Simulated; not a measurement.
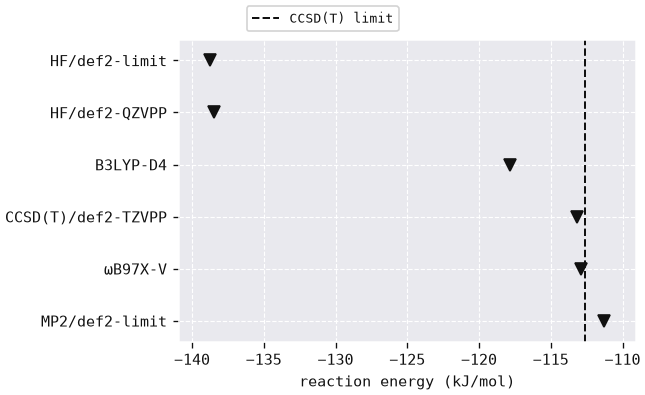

Electronic reaction energy of CH₆Cl₂Si₂ ([SiH3]C[SiH](Cl)Cl) + SiH₄O (O[SiH3]) → Si₂H₄OCl₂ ([SiH3]O[SiH](Cl)Cl) + CH₆Si (C[SiH3]) (SMILES in brackets) at several levels (functionals in def2-TZVPP unless a basis is named), isolated molecules at PBE0-D4 triple-zeta geometries, minima by their frequencies, no zero-point or thermal terms. The line is frozen-core CCSD(T) at the basis limit (MP2 extrapolated from triple and quadruple zeta, plus CCSD(T) less MP2 in a smaller set). The distance of CCSD(T)/def2-TZVPP to the limit includes basis error.

> Which level comes closest to the line (CCSD(T) limit), and which misses most?

Closest ωB97X-V (−112.9 kJ/mol), against −112.6 kJ/mol; farthest HF/def2-limit (−138.7 kJ/mol).

> Give the values.

```csv
level,kJ/mol,less CCSD(T) limit
HF/def2-limit,−138.7,−26.1
HF/def2-QZVPP,−138.4,−25.9
B3LYP-D4,−117.8,−5.2
CCSD(T)/def2-TZVPP,−113.1,−0.6
ωB97X-V,−112.9,−0.3
MP2/def2-limit,−111.3,1.3
CCSD(T) limit,−112.6,0.0
```

Note: one conformer of each flexible molecule.
